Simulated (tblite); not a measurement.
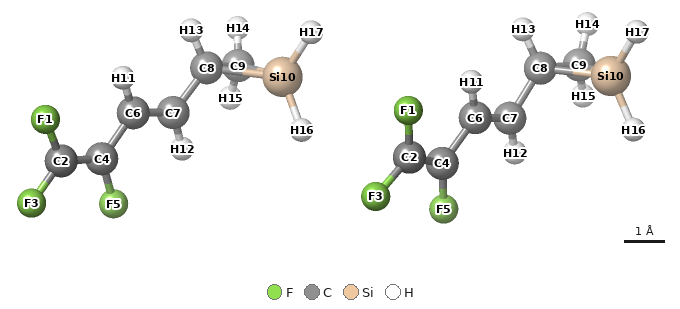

Two geometries of C6H7F3Si, drawn at one scale. One is the start of a relaxation, the other its converged end. The picture is a ball-and-stick view, seen from a free direction.

These are results of GFN2-xTB geometry optimisation, gas phase in tblite, not measurements. 

### Which geometry has the lower energy?

The left one is the relaxed one. The energy falls by 14.9 kcal/mol in 100 geometry steps. The largest move after the best rigid fit is that of F1, 0.62 Å. By element the largest moves are F 0.62 Å, H 0.50 Å, Si 0.38 Å, C 0.27 Å. Some distances before and after: C8–Si10 1.871 → 1.936 Å, C7–C8 1.492 → 1.438 Å, C2–F3 1.368 → 1.330 Å, C4–C6 1.462 → 1.435 Å. Bond angles that change, for instance: Si10–C9–H14 110.3° → 120.7°, C2–C4–C6 115.9° → 125.4°, C6–C7–C8 115.3° → 124.8°.

The GFN2-xTB geometry optimisation behind this (17 atoms in its input) needed 1.4 s of wall time on one thread of Arm Neoverse N1, with a peak memory of 0.18 GiB. The host was shared, so the time is rough.
